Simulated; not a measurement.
**C$_{10}$H$_{10}$Cl$_{2}$Zr: density, localisation and related maps**

The calculation's input:

```
crystal:
  periodic: [false, false, false]
  atoms:
    - {symbol: Zr, position_ang: [0.695527, 0.003031, 0.002106]}
    - {symbol: C, position_ang: [-1.344413, 0.198357, 1.478012]}
    - {symbol: C, position_ang: [-0.432587, 1.195203, 1.924409]}
    - {symbol: C, position_ang: [0.696892, 0.532100, 2.500050]}
    - {symbol: C, position_ang: [0.486272, -0.866357, 2.396635]}
    - {symbol: C, position_ang: [-0.764908, -1.080386, 1.741373]}
    - {symbol: H, position_ang: [-2.322262, 0.379737, 1.016686]}
    - {symbol: H, position_ang: [-0.567417, 2.281003, 1.843476]}
    - {symbol: H, position_ang: [1.587485, 1.022141, 2.909919]}
    - {symbol: H, position_ang: [1.185884, -1.647750, 2.713193]}
    - {symbol: H, position_ang: [-1.210897, -2.055960, 1.509076]}
    - {symbol: C, position_ang: [-1.181886, -0.631424, -1.548312]}
    - {symbol: C, position_ang: [-0.009513, -1.179112, -2.135849]}
    - {symbol: C, position_ang: [0.830943, -0.098198, -2.538442]}
    - {symbol: C, position_ang: [0.162833, 1.119437, -2.225737]}
    - {symbol: C, position_ang: [-1.072345, 0.797651, -1.596817]}
    - {symbol: H, position_ang: [-2.027682, -1.202647, -1.146294]}
    - {symbol: H, position_ang: [0.228125, -2.245044, -2.228861]}
    - {symbol: H, position_ang: [1.828121, -0.190261, -2.985421]}
    - {symbol: H, position_ang: [0.554824, 2.128552, -2.394896]}
    - {symbol: H, position_ang: [-1.819269, 1.518479, -1.241859]}
    - {symbol: Cl, position_ang: [2.238206, 1.873542, 0.021790]}
    - {symbol: Cl, position_ang: [2.258064, -1.852074, -0.014224]}
basis:
  gaussian: {orbitals: def2-TZVP, initial_orbitals: start.molden}
hamiltonian: {xc: pbe0, dispersion: d4}
scf: {omitted_lower_state_checks: [starts]}
output: {orbitals: {seedname: orbitals}}
```

Command:

```sh
dft run in.yaml --threads 4 --pin off --events-out ev --progress --plain --max-ram 6963MiB
```

Geometry: PBE-D4/def2-SVP; core potentials replace the inner electrons of Zr.

All numbers below come from RKS PBE0-D4/def2-TZVP.

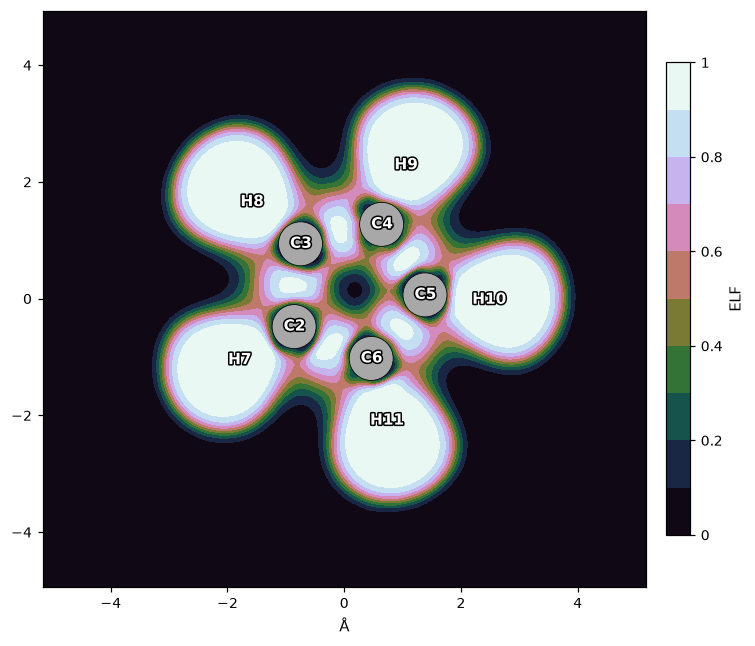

Figure 1. ELF on the plane of atoms C5, C4 and H9. Grey discs cover the atomic cores.

### What does the map show?

The plane passes through C and H nuclei. C–C (1.42 Å): the ELF peaks at about 0.95 between the atoms; localised, covalent bonding. C–H (1.10 Å): the ELF climbs to about 1 towards the hydrogen, as it does in any bond to H: a covalent bond by its length.

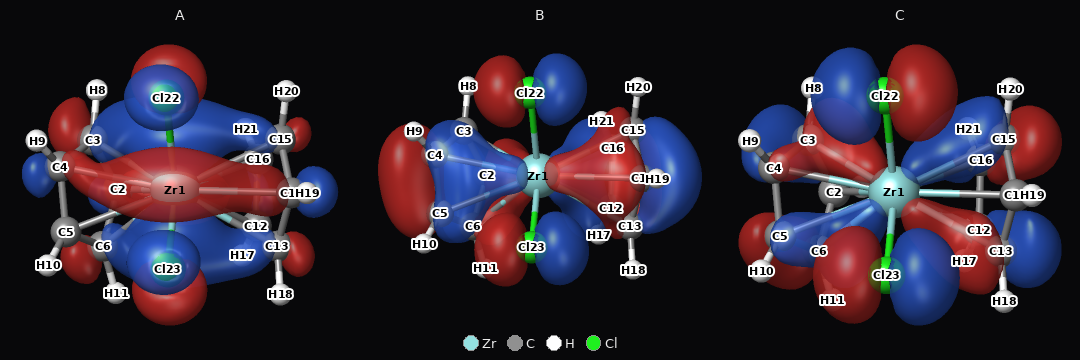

Figure 2. Three frontier orbitals at ±0.08 Å⁻³ᐟ² (red and blue are the two phases), in no order.

### Which picture is the HOMO−1, the HOMO and the LUMO?

C is the HOMO−1 (−7.26 eV). It lies mainly on Cl22 (about 20 %), Cl23 (about 20 %), Zr1 (about 10 %), C13 (about 10 %), C15 (about 10 %) and C3 (about 10 %). B is the HOMO (−6.94 eV). Its weight (Hirshfeld) is mainly on C14 (about 15 %), Cl23 (about 10 %), Cl22 (about 10 %), C4 (about 10 %), C2 (about 10 %) and Zr1 (about 10 %). A is the LUMO (−1.84 eV). Its weight (Hirshfeld) is mainly on Zr1 (about 50 %), Cl22 (about 10 %) and Cl23 (about 10 %).

### What is the HOMO–LUMO gap?

5.10 eV between the orbital energies.

The PBE0-D4/def2-TZVP single point behind this (23 atoms in its input) took 28 s of wall time on 4 threads of Arm Neoverse V2. The host was shared, so the time is rough. The program was a development build.
